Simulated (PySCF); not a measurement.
## NMR shielding calculation of C$_{4}$H$_{9}$FO$_{3}$Si

C$_{4}$H$_{9}$FO$_{3}$Si, SMILES COCCC(=O)O[SiH2]F, computed with GIAO PBE0/pcSseg-1 NMR shielding, non-relativistic, gas phase (PySCF 2.14.0).

The geometry comes from this level: GFN2-xTB. It belongs to a series of runs on one base structure; here: constitutional isomer. Figures and captions count atoms from 1; the log counts them from 0 in places.

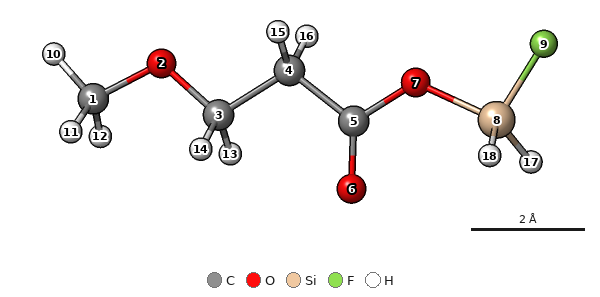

*The structure as given in the input (ball-and-stick view, seen at a tilt; atoms are numbered from 1 in the order of the input).*

Bond lengths as drawn: C–C 1.50 to 1.52 Å, C–H 1.09 to 1.10 Å, C–O 1.20 to 1.41 Å, F–Si 1.60 Å, H–Si 1.45 Å and O–Si 1.65 Å.

### Input file
```
{"job": {"kind": "nmr", "xc": "PBE0", "basis": "pcSseg-1"}, "charge": 0, "multiplicity": 1}
C      3.569421    -0.464767     0.454805
O      2.394480     0.302923     0.496167
C      1.251706    -0.419370     0.102052
C      0.045687     0.509013     0.185104
C     -1.227245    -0.181590    -0.218166
O     -1.320360    -1.325813    -0.569760
O     -2.281748     0.626207    -0.146392
Si    -3.831321     0.203869    -0.515985
F     -4.542889     1.603361    -0.217855
H      4.377790     0.189294     0.774510
H      3.772071    -0.829430    -0.559839
H      3.505731    -1.326991     1.130049
H      1.100235    -1.289641     0.758727
H      1.366995    -0.793699    -0.926637
H      0.194752     1.376332    -0.461810
H     -0.065128     0.886733     1.203846
H     -4.346169    -0.763462     0.429831
H     -3.972765    -0.069937    -1.930305
```

The first line tells a small driver script what to run in PySCF; the rest is the geometry in Å.

Launched with:
```bash
OMP_NUM_THREADS=1 python <driver script> task.json out
```

### What the program printed
```
coarse grid: 15896 points
cycle   1  E = -771.9205156004  dE =  1.326e+00  |g| = 1.150e+00  |ddm| = 3.735e+00
cycle   2  E = -771.5401599708  dE =  3.804e-01  |g| = 1.876e+00  |ddm| = 2.127e+00
cycle   3  E = -772.1395745206  dE = -5.994e-01  |g| = 2.679e-01  |ddm| = 1.444e+00
cycle   4  E = -772.1514144666  dE = -1.184e-02  |g| = 9.907e-02  |ddm| = 2.362e-01
cycle   5  E = -772.1530040835  dE = -1.590e-03  |g| = 2.115e-02  |ddm| = 6.692e-02
cycle   6  E = -772.1530981537  dE = -9.407e-05  |g| = 4.927e-03  |ddm| = 1.874e-02
cycle   7  E = -772.1531025400  dE = -4.386e-06  |g| = 1.464e-03  |ddm| = 3.673e-03
final grid: 150336 points
cycle   8  E = -772.2430612914  dE = -1.866e-05  |g| = 1.587e-02  |ddm| = 2.381e-02
cycle   9  E = -772.2429992122  dE =  6.208e-05  |g| = 2.466e-02  |ddm| = 2.433e-02
cycle  10  E = -772.2431041282  dE = -1.049e-04  |g| = 2.544e-03  |ddm| = 1.563e-02
cycle  11  E = -772.2431053123  dE = -1.184e-06  |g| = 4.809e-04  |ddm| = 1.771e-03
cycle  12  E = -772.2431053517  dE = -3.940e-08  |g| = 1.358e-04  |ddm| = 4.447e-04
cycle  13  E = -772.2431053557  dE = -3.972e-09  |g| = 1.838e-05  |ddm| = 1.211e-04
cycle  14  E = -772.2431053557  dE = -5.980e-11  |g| = 5.186e-06  |ddm| = 1.937e-05
```

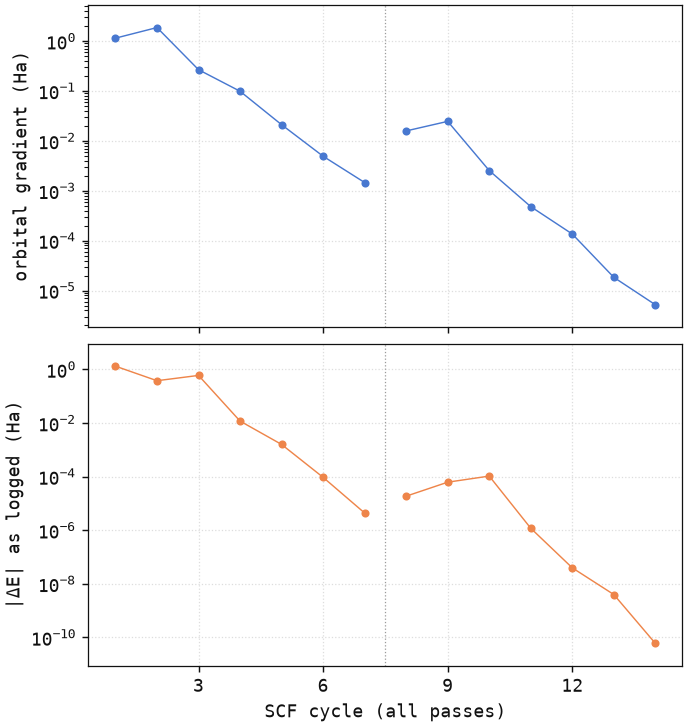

*Convergence of the self-consistent field: orbital gradient and size of the energy change against the SCF cycle. The dotted line marks the change from a coarse to the final integration grid.*

The first 7 cycles use a coarse grid, the final grid takes over at cycle 8, and the field converges after 14 cycles in all.

```
converged SCF energy = -772.2431053557

GIAO shielding tensors (ppm)
atom      isotropic    diamagn.    paramagn.     s11        s22        s33       span
  0 C      125.283     241.963    -116.679     94.616     97.498    183.736     89.119
  1 O      314.162     396.756     -82.595    293.915    312.879    335.692     41.777
  2 C      114.637     248.211    -133.575     81.754     92.711    169.445     87.692
  3 C      148.072     250.506    -102.434    124.528    139.596    180.093     55.565
  4 C        9.331     252.568    -243.236    -93.769     49.811     71.952    165.721
  5 O     -125.852     403.946    -529.798   -391.247   -238.274    251.967    643.214
  6 O      116.576     398.157    -281.581     -1.187    123.737    227.179    228.366
  7 Si     366.545     877.505    -510.961    336.645    378.053    384.936     48.290
  8 F      365.469     464.884     -99.415    307.517    376.311    412.580    105.063
  9 H       27.769      26.949       0.820     23.750     25.306     34.250     10.500
 10 H       28.326      27.914       0.412     24.735     25.975     34.267      9.532
 11 H       28.324      27.872       0.452     24.729     25.974     34.269      9.540
 12 H       28.125      33.027      -4.902     24.469     28.421     31.483      7.014
 13 H       28.127      33.067      -4.940     24.474     28.427     31.480      7.006
 14 H       28.874      31.684      -2.810     24.823     29.724     32.073      7.250
 15 H       28.873      31.626      -2.753     24.821     29.726     32.073      7.252
 16 H       26.464      28.329      -1.865     23.012     24.913     31.466      8.453
 17 H       26.464      28.380      -1.916     23.013     24.916     31.464      8.451
```

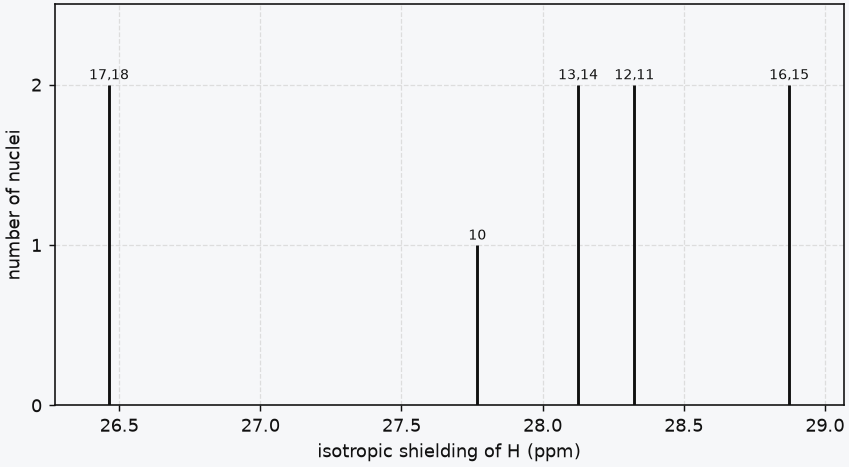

*Isotropic shieldings of the hydrogen nuclei in this fixed geometry, labelled by atom number; shielding grows to the right, so chemical shift grows to the left.*

The least shielded is H17 (26.5 ppm), the most shielded H15 (28.9 ppm).

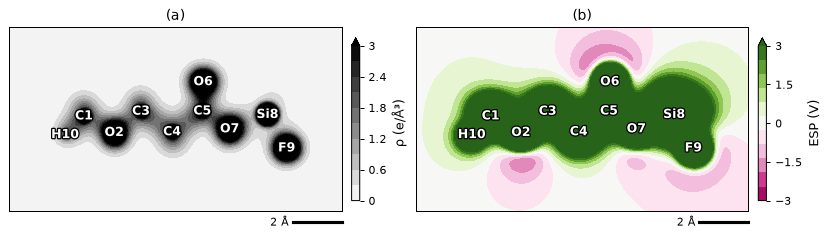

*(a) total electron density; (b) electrostatic potential on the plane of atoms O2, C3 and C4.*

The section cuts through C, O, Si, F and H sites. C–O (1.20 Å): ρ at the midpoint is about 3.4 e/Å³. Si–O (1.65 Å): ρ at the midpoint is about 1.1 e/Å³. C–H (1.09 Å): ρ at the midpoint is about 2 e/Å³.

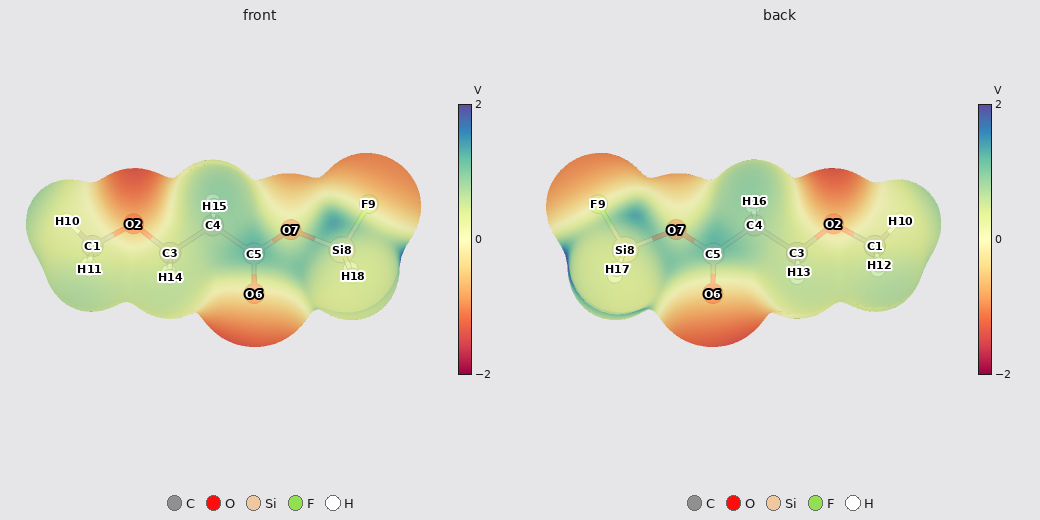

*The molecular electrostatic potential painted on the density surface at 0.002 e/bohr³, seen face on and from behind; red is negative and blue positive.*

A positive charge is drawn to the negative regions and a negative charge to the positive ones. Its dipole moment is 1.30 D.

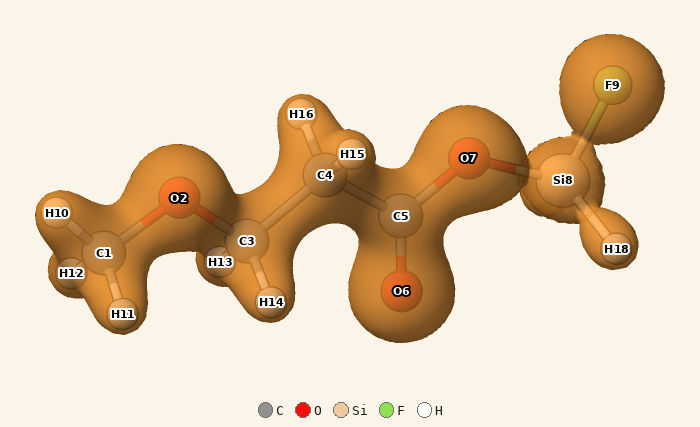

*Isosurface of the electron density at 0.8 e/Å³ (orange), seen at a tilt.*

At this value the surface is in one piece. On the grid the lowest density along these lines, outside the cores, is 3 e/Å³ (C–O, 1.20 Å), 1.8 e/Å³ (C–C, 1.50 Å), 0.94 e/Å³ (Si–F, 1.60 Å) and 0.95 e/Å³ (Si–O, 1.65 Å).

### Key numbers

| quantity | value |
| --- | --- |
| outcome | converged |
| total energy | −772.243105 hartree |
| HOMO | −7.56 eV |
| LUMO | −0.18 eV |
| dipole moment | 1.30 D |
| isotropic shielding, C | 9.3 to 148.1 ppm |
| isotropic shielding, O | −125.9 to 314.2 ppm |
| isotropic shielding, Si | 366.5 ppm |
| isotropic shielding, F | 365.5 ppm |
| isotropic shielding, H | 26.5 to 28.9 ppm |
| hardware | 1 CPU thread, shared host |
| wall time | 81 s |
| peak memory | 0.91 GiB |

Hardware used: one thread of Arm Neoverse N1. The machine was shared with other jobs.
